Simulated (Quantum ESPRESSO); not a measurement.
## Relaxation of cell and atoms of Na2Sc

- system: Na2Sc (P-3m1, 3 atoms in the cell)
- method: Kohn-Sham DFT of a periodic cell, BP86 with D3(BJ), SSSP 1.3 efficiency PBE, no spin polarisation (Quantum ESPRESSO 7.5)

The structure was made by swapping elements on the sites of another compound; it need not be a known phase. The run did not end well.

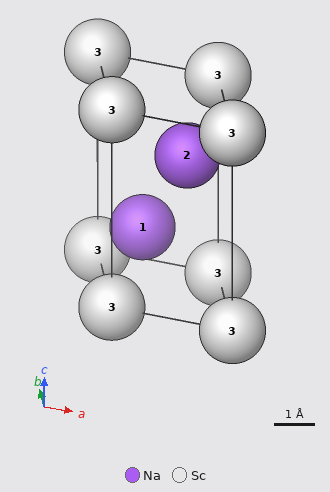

Figure 1. The input geometry (spheres-only view of the cell of the calculation, seen at an oblique angle; atoms are numbered from 1 in the order of the input). An atom can appear more than once, as a periodic image.

**The input**
```python
import numpy as np
from ase.calculators.espresso import Espresso, EspressoProfile
from ase.io import read

atoms = read('POSCAR')

input_data = {
    'control': {'calculation': 'scf', 'prefix': 'pwscf', 'outdir': './tmp', 'tprnfor': True, 'tstress': True, 'disk_io': 'low'},
    'system': {'ecutwfc': 60.0, 'ecutrho': 440.0, 'nbnd': 22, 'input_dft': 'bp', 'occupations': 'smearing', 'smearing': 'gaussian', 'degauss': 0.00999582, 'vdw_corr': 'grimme-d3', 'dftd3_version': 4},
    'electrons': {'conv_thr': 6e-10, 'electron_maxstep': 120, 'mixing_beta': 0.5},
}
pseudopotentials = {'Sc': 'Sc_ONCV_PBE-1.0.oncvpsp.upf', 'Na': 'na_pbe_v1.5.uspp.F.UPF'}
profile = EspressoProfile(command='pw.x', pseudo_dir='pseudo')
dft = Espresso(profile=profile, input_data=input_data, pseudopotentials=pseudopotentials, kpts=(5, 5, 3), koffset=(0, 0, 0))
atoms.calc = dft

from ase.optimize import FIRE
from ase.filters import FrechetCellFilter
done = FIRE(FrechetCellFilter(atoms), trajectory='opt.traj').run(fmax=0.02, steps=30)
print('converged', done)
print('cell (A)', np.round(atoms.cell.cellpar(), 5))
print(f'energy {atoms.get_potential_energy():.8f} eV')
print('forces (eV/A)')
print(np.round(atoms.get_forces(), 6))
print('stress (eV/A^3, Voigt)')
print(np.round(atoms.get_stress(), 8))
print(f'Fermi level {dft.get_fermi_level():.4f} eV')
```

**File POSCAR**
```
Na2Sc
1.0
    3.3730850600      0.0000000000      0.0000000000
   -1.6865425300      2.9211773500      0.0000000000
    0.0000000000      0.0000000000      5.6300470300
Na Sc
2 1
Direct
    0.3333333300      0.6666666700      0.2500000000
    0.6666666700      0.3333333300      0.7500000000
    0.0000000000      0.0000000000      0.0000000000
```

Run on 1 thread of AMD EPYC (Zen 5), 16 GiB of memory available, shared host.

Launched with:
```bash
OMP_NUM_THREADS=1 python run.py
```

**Log**
```
Step          Energy          fmax
FIRE:    0    -3844.322227        3.933614
FIRE:    1    -3844.797348        3.605738
FIRE:    2    -3845.590076        3.049657
FIRE:    3    -3846.478662        2.345266
FIRE:    4    -3847.166292        1.853068
FIRE:    5    -3847.600681        1.406261
FIRE:    6    -3847.792060        0.864003
FIRE:    7    -3847.766808        0.695816
FIRE:    8    -3847.771526        0.688705
FIRE:    9    -3847.780911        0.674342
FIRE:   10    -3847.794699        0.652750
FIRE:   11    -3847.812703        0.632509
FIRE:   12    -3847.834495        0.626663
FIRE:   13    -3847.859738        0.618644
FIRE:   14    -3847.887957        0.608969
FIRE:   15    -3847.921965        0.593636
FIRE:   16    -3847.962141        0.573490
FIRE:   17    -3848.008705        0.627729
FIRE:   18    -3848.061552        0.686710
FIRE:   19    -3848.120617        0.746870
FIRE:   20    -3848.186754        0.801199
FIRE:   21    -3848.262606        0.844747
FIRE:   22    -3848.353731        0.863723
FIRE:   23    -3848.462661        0.789215
FIRE:   24    -3848.568895        0.535849
FIRE:   25    -3848.619127        0.123622
FIRE:   26    -3848.577825        0.337729
FIRE:   27    -3848.580076        0.329202
FIRE:   28    -3848.584311        0.312055
FIRE:   29    -3848.590071        0.286691
FIRE:   30    -3848.596758        0.254402
converged False
cell (A) [  3.10474   3.10474   8.83684  90.       90.      120.     ]
energy -3848.59675783 eV
forces (eV/A)
[[ 0.        0.       -0.059678]
 [ 0.       -0.        0.059678]
 [ 0.        0.        0.      ]]
stress (eV/A^3, Voigt)
[-0.0103458  -0.0103458   0.00952497  0.          0.         -0.        ]
Fermi level 5.5887 eV
```

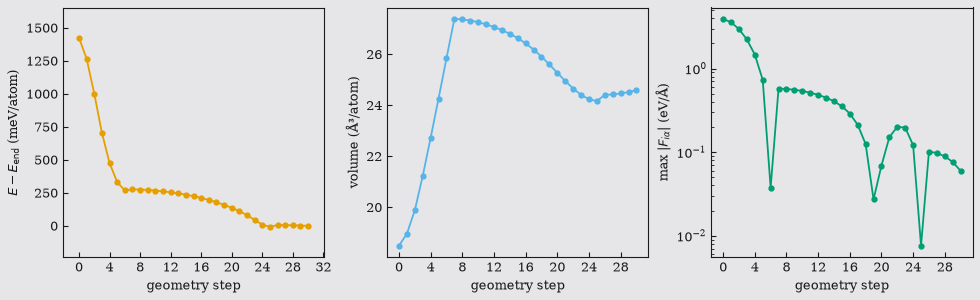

Figure 2. Progress of the relaxation, step by step (steps are counted from 0).

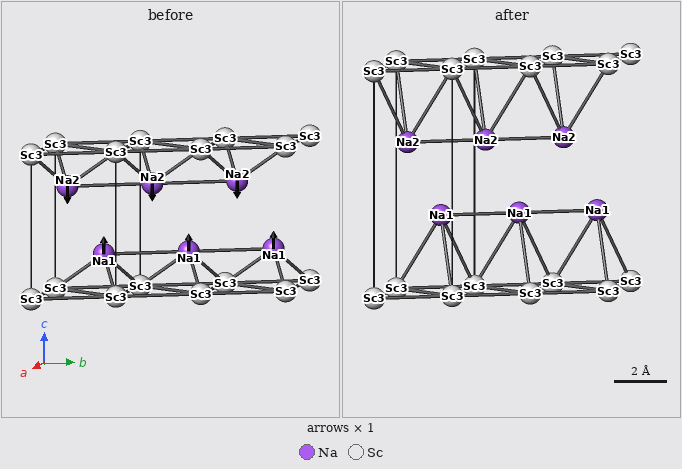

Figure 3. Before (left) and after (right) the relaxation, at one scale (ball-and-stick view of the cell of the calculation, repeated 1 × 3 × 1, seen slightly off an axis). The black arrows give the displacements (without the part carried along by the change of the cell), at true length. The relaxation stopped without meeting its thresholds, so the last structure isn't shown to be converged. The largest moves relative to the cell, 0.71 Å, are those of Na1 and Na2. Sc stays in place. The drawn cell changes as follows: a = b 3.373 → 3.105 Å (−8.0 %), c 5.630 → 8.837 Å (+57.0 %); the volume changes by +33.0 %. Among the contacts that change: Na1–Sc3 2.403 → 3.425 Å, Sc3–Sc3 3.373 → 3.105 Å, Na1–Na1 3.373 → 3.105 Å. The space group stays P-3m1 (No. 164). After 30 geometry steps the energy has fallen by 1425 meV per atom. The largest force component goes from 3.9 to 0.06 eV/Å. (Atoms are counted from 1 in the order of the input.)

**Outcome**

- outcome: not converged
- space group (tolerance 0.01 Å): P-3m1 (164)
- electrons treated: 29
- free energy: −3848.5971 eV
- Fermi energy: 5.589 eV
- gap on the k-point mesh: none (metallic)
- pressure: 0.60 GPa
- final volume: 73.77 Å³
- largest force (length of the vector) at the end: 0.060 eV/Å
- final cell: a = 3.105 Å, b = 3.105 Å, c = 8.837 Å, α = 90.00°, β = 90.00°, γ = 120.00°
- wall time: 6.5 min
- peak memory: 0.26 GiB

**What went wrong**

The run did not converge. Its last values are not results. Further notes kept with the run: potentials made for another functional. Points of doubt noted for this run: coarse mesh; potentials made for another functional.
